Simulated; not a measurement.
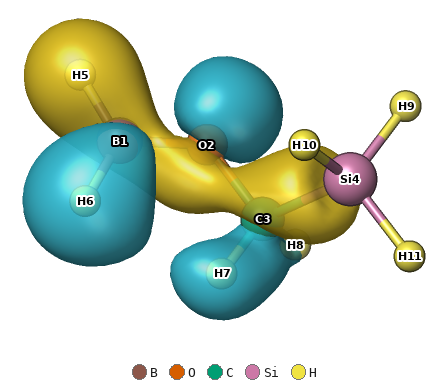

Figure 1: CH7BOSi (SMILES BOC[SiH3]). The HOMO at ±0.1 Å⁻³ᐟ² (yellow and cyan are the two phases), seen at a tilt.

All numbers below come from an electronic-structure code, RKS PBE-D4/6-31G*.

```xyz
11

B    -0.1132    1.7561    0.7746
O     0.2786    0.7055    0.0141
C     0.3192   -0.6366    0.5415
Si    2.1371   -1.2283    0.6398
H    -0.0860    2.8340    0.2358
H    -0.4699    1.5862    1.9214
H    -0.1667   -0.6795    1.5355
H    -0.2575   -1.2821   -0.1450
H     2.7699   -1.1739   -0.7167
H     2.8962   -0.3412    1.5797
H     2.1667   -2.6412    1.1492
```

> Where does this orbital lie, and at what energy?

Its weight (Hirshfeld) is mainly on O2 (about 35 %), B1 (about 20 %), H6 (about 15 %), C3 (about 10 %) and H5 (about 10 %). Its energy is −7.00 eV.

Run time: the PBE-D4/6-31G* relaxation behind this (11 atoms in its input) took 30 s of wall time on one thread (processor not recorded). The program was a development build.
